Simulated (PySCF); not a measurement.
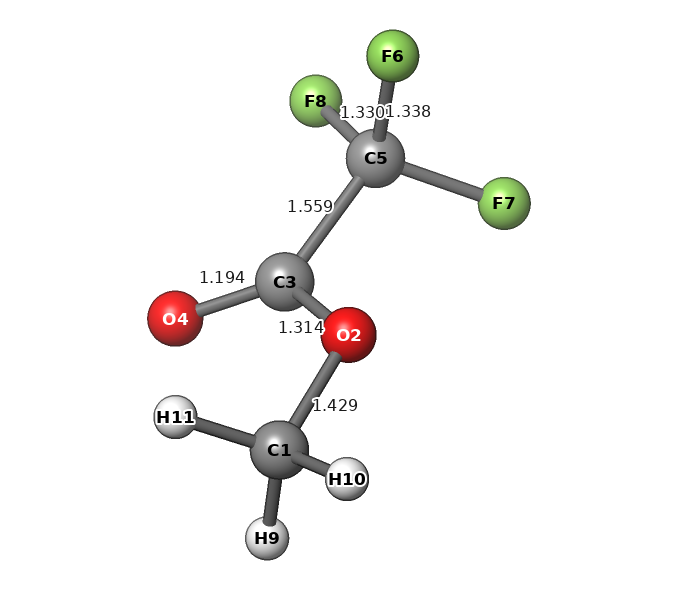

Bond lengths are marked in Å; every bond is drawn as one stick. Computed geometry: GFN2-xTB optimisation. No frequency run is at hand to confirm it as a minimum.

**Assign a bond order to each marked bond.**

C1–O2 single; O2–C3 single; C3–O4 double; C3–C5 single; C5–F6 single; C5–F8 single.

**Write the SMILES.**

COC(=O)C(F)(F)F

Timing: the TDDFT CAM-B3LYP/def2-SVPD run behind this (11 atoms in its input) took 35 s on one thread (processor not recorded).
